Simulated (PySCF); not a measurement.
**Excited-state calculation of C5H4ClNO**

System: C5H4ClNO (5-Chloro-2-Hydroxypyridine), SMILES Oc1ccc(Cl)cn1.
Method: TDDFT CAM-B3LYP/def2-SVPD, vertical, gas phase, core orbitals frozen in the response (PySCF 2.14.0).

The geometry comes from this level: PBE0-D3(BJ)/def2-SVP.

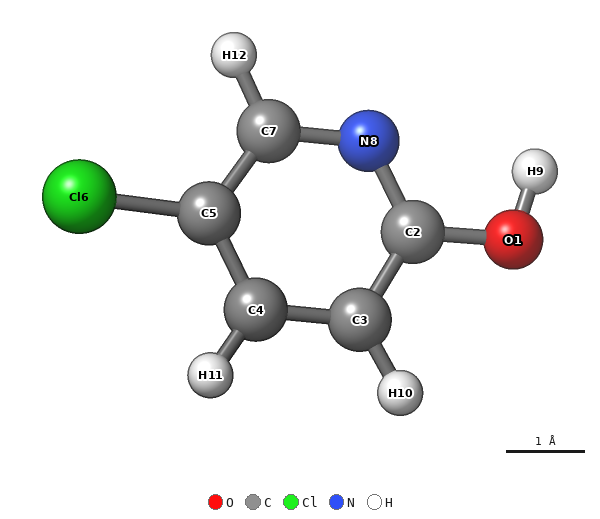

Fig. 1: The input geometry (ball-and-stick view, seen at a tilt; atoms are numbered from 1 in the order of the input).

### Input
```
{"job": {"kind": "uv", "xc": "CAM-B3LYP", "basis": "def2-SVPD", "dynamic": true, "nstates": 6, "ntriplets": 0}, "charge": 0, "multiplicity": 1}
O     -1.514510     0.234322     0.020889
C     -0.190530     0.347655     0.158531
C      0.469794     1.420912    -0.459638
C      1.841756     1.512401    -0.299911
C      2.501103     0.542080     0.461235
Cl     4.213153     0.609479     0.690376
C      1.752629    -0.482179     1.033295
N      0.434255    -0.569369     0.879599
H     -1.768158    -0.556956     0.518023
H     -0.095991     2.149249    -1.042141
H      2.409041     2.325505    -0.757744
H      2.244989    -1.253436     1.634462
```

The first line tells a small driver script what to run in PySCF; the rest is the geometry in Å.

Command:
```bash
OMP_NUM_THREADS=1 python <driver script> task.json out
```

### Log
```
coarse grid: 11688 points
cycle   1  E = -782.4281400606  dE =  1.686e+00  |g| = 6.274e-01  |ddm| = 8.521e+00
cycle   2  E = -782.4076757420  dE =  2.046e-02  |g| = 7.517e-01  |ddm| = 3.192e+00
cycle   3  E = -782.5118053523  dE = -1.041e-01  |g| = 7.404e-02  |ddm| = 1.570e+00
cycle   4  E = -782.5127536596  dE = -9.483e-04  |g| = 4.044e-02  |ddm| = 2.168e-01
cycle   5  E = -782.5131409166  dE = -3.873e-04  |g| = 9.648e-03  |ddm| = 1.122e-01
cycle   6  E = -782.5131630276  dE = -2.211e-05  |g| = 2.946e-03  |ddm| = 3.528e-02
cycle   7  E = -782.5131651997  dE = -2.172e-06  |g| = 8.987e-04  |ddm| = 9.151e-03
final grid: 111480 points
cycle   8  E = -782.6233793205  dE = -2.807e-05  |g| = 3.026e-03  |ddm| = 1.017e-01
cycle   9  E = -782.6233794698  dE = -1.493e-07  |g| = 3.043e-03  |ddm| = 1.525e-02
cycle  10  E = -782.6233817077  dE = -2.238e-06  |g| = 3.651e-04  |ddm| = 7.751e-03
cycle  11  E = -782.6233817285  dE = -2.079e-08  |g| = 2.146e-04  |ddm| = 1.234e-03
cycle  12  E = -782.6233817380  dE = -9.547e-09  |g| = 3.614e-05  |ddm| = 5.350e-04
cycle  13  E = -782.6233817383  dE = -3.033e-10  |g| = 1.701e-05  |ddm| = 1.693e-04
```

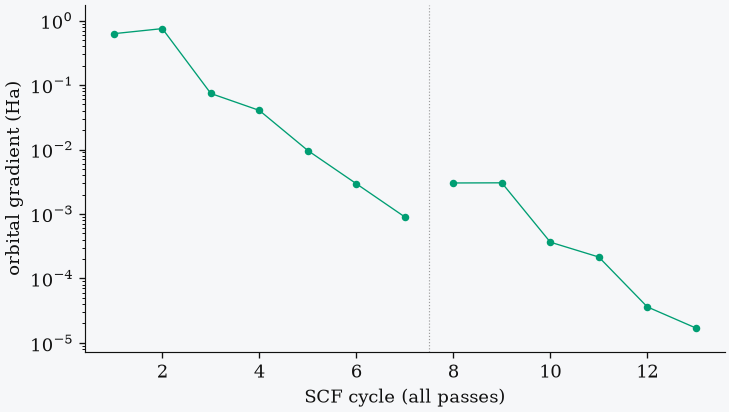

Fig. 2: Convergence of the self-consistent field: orbital gradient against the SCF cycle. The dotted line marks the change from a coarse to the final integration grid. The first 7 cycles use a coarse grid, the final grid takes over at cycle 8, and the field converges after 13 cycles in all.

```
converged SCF energy = -782.6233817383

Static polarisability (au): isotropic 82.406, principal 48.948 82.375 115.895

Singlet excitations
state   eV       nm        f      main configurations
  1   4.9036    252.8   0.06491   H->L 0.91
  2   5.5361    224.0   0.00452   H-1->L 0.96
  3   5.9065    209.9   0.19539   H->L+1 0.88, H-2->L 0.10
  4   6.2255    199.2   0.00023   H-1->L+1 0.96
  5   6.3587    195.0   0.00007   H->L+2 0.72, H->L+4 0.13
  6   6.8448    181.1   0.00034   H->L+4 0.65, H->L+2 0.19
```

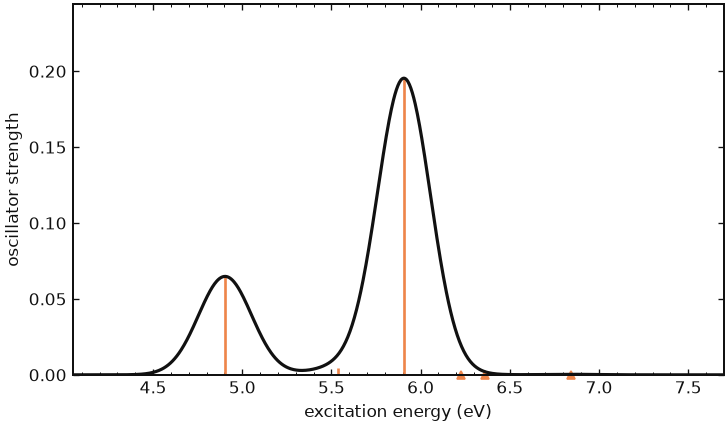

Fig. 3: Computed excitations as sticks (degenerate states added up, dark ones marked on the axis), with a Gaussian envelope of 0.35 eV full width at half maximum, scaled to the tallest. Of the 6 states the lowest lies at 4.90 eV (f = 0.065); the strongest line is at 5.91 eV, or 210 nm (f = 0.195).

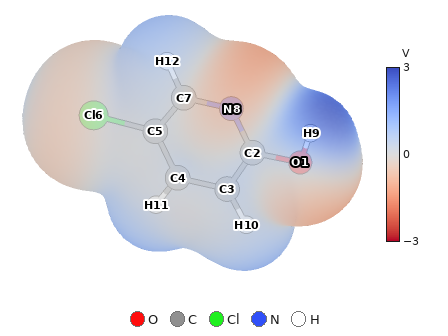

Fig. 4: The molecular electrostatic potential painted on the density surface at 0.002 e/bohr³, seen at a tilt; red is negative and blue positive. Its dipole moment is 0.79 D.

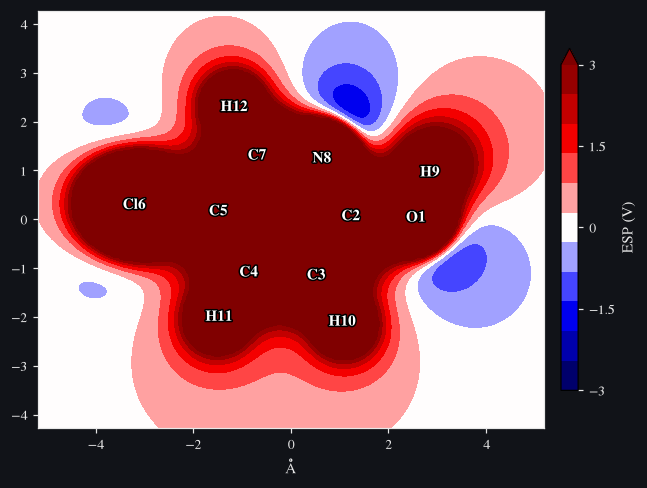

Fig. 5: Electrostatic potential on the molecular plane. The plane passes through O, C, Cl, N and H nuclei.

### Summary

- outcome: converged
- total energy: −782.623382 hartree
- HOMO: −8.19 eV
- LUMO: −0.17 eV
- dipole moment: 0.79 D
- mean polarisability: 82.41 a.u.
- lowest excitation: 4.90 eV
- hardware: 1 CPU thread, shared host
- wall time: 37 s
- peak memory: 0.95 GiB

Hardware: one thread of Arm Neoverse V2. The machine was shared with other jobs.
